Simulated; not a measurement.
# Mg31CoO32, 64 atoms: a relaxation on a GPU

Aim: the relaxed geometry of Mg31CoO32 in a cell of 64 atoms, and what it costs in time.

All numbers below are computed with a development build (DFT, PBE+U, PAW, task relax).

**1. The system as given**

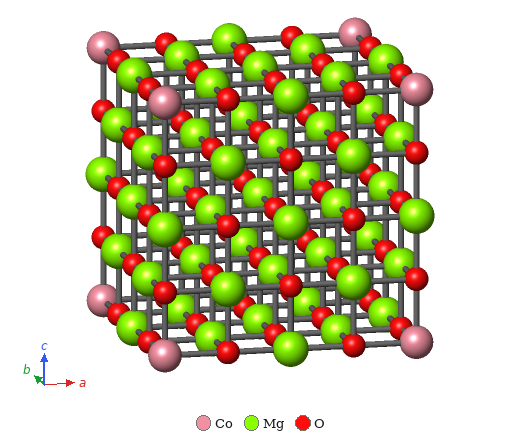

The cell, seen slightly off an axis (cobalt pink, magnesium green, oxygen red).

It holds 1 Co, 31 Mg, 32 O; a = 8.420 Å, b = 8.420 Å, c = 8.420 Å, α = 90.00°, β = 90.00°, γ = 90.00°; 9.33 Å³ an atom; space group Pm-3m.

**2. The run**

The input, input.yaml:

```yaml
crystal:
  lattice:
    - [8.42, 0, 0]
    - [0, 8.42, 0]
    - [0, 0, 8.42]
  atoms:
    - { symbol: Co, position: [0.0, 0.0, 0.0], spin: 3.0 }
    - { symbol: Mg, position: [0.0, 0.25, 0.25] }
    - { symbol: Mg, position: [0.25, 0.0, 0.25] }
    - { symbol: Mg, position: [0.25, 0.25, 0.0] }
    - { symbol: O, position: [0.25, 0.25, 0.25] }
    - { symbol: O, position: [0.25, 0.0, 0.0] }
    - { symbol: O, position: [0.0, 0.25, 0.0] }
    - { symbol: O, position: [0.0, 0.0, 0.25] }
    - { symbol: Mg, position: [0.0, 0.0, 0.5] }
    - { symbol: Mg, position: [0.0, 0.25, 0.75] }
    - { symbol: Mg, position: [0.25, 0.0, 0.75] }
    - { symbol: Mg, position: [0.25, 0.25, 0.5] }
    - { symbol: O, position: [0.25, 0.25, 0.75] }
    - { symbol: O, position: [0.25, 0.0, 0.5] }
    - { symbol: O, position: [0.0, 0.25, 0.5] }
    - { symbol: O, position: [0.0, 0.0, 0.75] }
    - { symbol: Mg, position: [0.0, 0.5, 0.0] }
    - { symbol: Mg, position: [0.0, 0.75, 0.25] }
    - { symbol: Mg, position: [0.25, 0.5, 0.25] }
    - { symbol: Mg, position: [0.25, 0.75, 0.0] }
    - { symbol: O, position: [0.25, 0.75, 0.25] }
    - { symbol: O, position: [0.25, 0.5, 0.0] }
    - { symbol: O, position: [0.0, 0.75, 0.0] }
    - { symbol: O, position: [0.0, 0.5, 0.25] }
    - { symbol: Mg, position: [0.0, 0.5, 0.5] }
    - { symbol: Mg, position: [0.0, 0.75, 0.75] }
    - { symbol: Mg, position: [0.25, 0.5, 0.75] }
    - { symbol: Mg, position: [0.25, 0.75, 0.5] }
    - { symbol: O, position: [0.25, 0.75, 0.75] }
    - { symbol: O, position: [0.25, 0.5, 0.5] }
    - { symbol: O, position: [0.0, 0.75, 0.5] }
    - { symbol: O, position: [0.0, 0.5, 0.75] }
    - { symbol: Mg, position: [0.5, 0.0, 0.0] }
    - { symbol: Mg, position: [0.5, 0.25, 0.25] }
    - { symbol: Mg, position: [0.75, 0.0, 0.25] }
    - { symbol: Mg, position: [0.75, 0.25, 0.0] }
    - { symbol: O, position: [0.75, 0.25, 0.25] }
    - { symbol: O, position: [0.75, 0.0, 0.0] }
    - { symbol: O, position: [0.5, 0.25, 0.0] }
    - { symbol: O, position: [0.5, 0.0, 0.25] }
    - { symbol: Mg, position: [0.5, 0.0, 0.5] }
    - { symbol: Mg, position: [0.5, 0.25, 0.75] }
    - { symbol: Mg, position: [0.75, 0.0, 0.75] }
    - { symbol: Mg, position: [0.75, 0.25, 0.5] }
    - { symbol: O, position: [0.75, 0.25, 0.75] }
    - { symbol: O, position: [0.75, 0.0, 0.5] }
    - { symbol: O, position: [0.5, 0.25, 0.5] }
    - { symbol: O, position: [0.5, 0.0, 0.75] }
    - { symbol: Mg, position: [0.5, 0.5, 0.0] }
    - { symbol: Mg, position: [0.5, 0.75, 0.25] }
    - { symbol: Mg, position: [0.75, 0.5, 0.25] }
    - { symbol: Mg, position: [0.75, 0.75, 0.0] }
    - { symbol: O, position: [0.75, 0.75, 0.25] }
    - { symbol: O, position: [0.75, 0.5, 0.0] }
    - { symbol: O, position: [0.5, 0.75, 0.0] }
    - { symbol: O, position: [0.5, 0.5, 0.25] }
    - { symbol: Mg, position: [0.5, 0.5, 0.5] }
    - { symbol: Mg, position: [0.5, 0.75, 0.75] }
    - { symbol: Mg, position: [0.75, 0.5, 0.75] }
    - { symbol: Mg, position: [0.75, 0.75, 0.5] }
    - { symbol: O, position: [0.75, 0.75, 0.75] }
    - { symbol: O, position: [0.75, 0.5, 0.5] }
    - { symbol: O, position: [0.5, 0.75, 0.5] }
    - { symbol: O, position: [0.5, 0.5, 0.75] }
kpoints:
  mp_grid: { grid: [1, 1, 1] }
hamiltonian:
  xc: pbe
  pseudopotentials: { kind: paw }
  hubbard: { sites: [{ species: Co, l: d, u_eff: 4.0 }] }
magnetization:
  spin_polarized: true
scf:
  occupations: { method: fermi_dirac, width: "0.1 eV" }
relax: {}
```

Started as:

```sh
$ dft run input.yaml --threads 11 --pin auto --events-out ev
```

The run wrote its events to ev, one JSON record a line, each with the seconds since the start. This is an excerpt: events on set-up of hardware, phases and memory, routine notices, empty fields, the tables of k points, levels and occupations and some bookkeeping fields are left out, and numbers are rounded. The stream was stored slimmed: long arrays are kept only as their count, sum of squares and largest size, and of events that repeat many times not all were kept.

ev, shortened:

```text
{"event":"step_started","wall_s":0.030,"data":{"kind":"relax"}}
{"event":"scf_started","wall_s":0.482,"data":{"index":0,"role":"production"}}
[...]
{"event":"density_extrapolation","wall_s":23.680,"data":{"scheme":"transplant","delta_rho_rms_e_ang3":0.0367,"sad_shift_rms_e_ang3":0.008079,"n_densities":0,"n_orbital_sets":0}}
{"event":"scf_started","wall_s":23.885,"data":{"index":1,"role":"production"}}
[... left out: 1 scf_done ...]
[...]
{"event":"density_extrapolation","wall_s":31.492,"data":{"scheme":"transplant","delta_rho_rms_e_ang3":0.03674,"sad_shift_rms_e_ang3":0.005777,"n_densities":0,"n_orbital_sets":0}}
[... left out: 1 scf_started, 1 scf_done ...]
[...]
[... left out: 1 scf_started, 1 scf_done, 1 relax_step ...]
{"event":"nscf","wall_s":46.490,"data":{"n_k":1,"n_bands":325,"n_guard_bands":0,"n_alloc":2,"k_batch":1}}
[...]
{"event":"step_finished","wall_s":48.026,"data":{"kind":"relax"}}
{"event":"step_started","wall_s":48.026,"data":{"kind":"adjacent_minimum_relaxation"}}
[... left out: 3 scf_started, 3 scf_done ...]
[...]
[... left out: 3 scf_started, 3 scf_done, 3 relax_step, 2 density_extrapolation ...]
{"event":"density_extrapolation","wall_s":137.092,"data":{"scheme":"transplant","delta_rho_rms_e_ang3":0.03965,"sad_shift_rms_e_ang3":0.0004443,"n_densities":0,"n_orbital_sets":0}}
[... left out: 1 scf_started, 1 scf_done ...]
[...]
{"event":"nscf","wall_s":143.956,"data":{"n_k":1,"n_bands":325,"n_guard_bands":0,"n_alloc":2,"k_batch":1}}
[...]
{"event":"step_finished","wall_s":145.855,"data":{"kind":"adjacent_minimum_relaxation"}}
{"event":"step_started","wall_s":145.855,"data":{"kind":"adjacent_minimum_relaxation"}}
{"event":"scf_started","wall_s":146.164,"data":{"index":11,"role":"production"}}
[... left out: 1 scf_iter ...]
[...]
{"event":"device_alloc_peak","wall_s":169.998,"data":{"alloc_peak_gib":[5.966865]}}
{"event":"step_finished","wall_s":169.999,"data":{"kind":"adjacent_minimum_relaxation"}}
```

Run time: 2.9 min. Hardware: 1 × NVIDIA GB300 with 11 threads of Arm Neoverse V2 (Grace), shared host; peak host memory 2.5 GiB. Peak allocation on the GPU: 6 GiB.

**3. What the events give**

Time by stage:

```tsv
stage	seconds	share (%)
start-up	0.48	0
first SCF	23	14
all after it	150	86
```

The relaxation steps:

```tsv
step	energy change (eV)	largest force (eV/Å)	seconds
1	0.0000	0.4915	24
2	-0.0333	0.2158	31
3	-0.0420	0.0087	40
4	-0.0420	0.0088	46
5	-1.1603	0.0398	120
6	-1.1610	0.0191	130
7	-1.1613	0.0055	140
8	-1.1613	0.0012	140
```

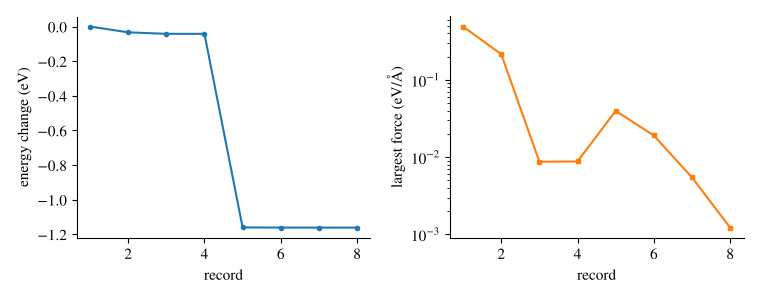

Energy and largest force along the relaxation.

**4. Results**

```
                              quantity                                                                               value
                           free energy                                                 -83010.0940 eV (-1297.0327 eV/atom)
                  electrons solved for                                                                                 519
                     SCF passes in all                                                                                 100
      total and absolute magnetisation                                                                       3.00, 3.06 μB
                          site moments                                    Co +2.58, Mg -0.00 to +0.00, O -0.00 to +0.04 μB
                         largest force                                                                          0.001 eV/Å
energy from the first step to the last                              -18.1 meV/atom (a search of other states lies between)
                             wall time  2.9 min (1 × NVIDIA GB300 with 11 threads of Arm Neoverse V2 (Grace), shared host)
```

In words: The largest share of the engine's clock (86 %) was the work after the first SCF. The moments add up almost wholly; this is the state that this run reached, after the program's own search of nearby states. With one magnetic atom in the cell no antiparallel order can form. The largest force went from 0.491 to 0.001 eV/Å over 8 steps. The k sampling stands for a supercell only 8 Å thick at its thinnest, so the values belong to these settings.
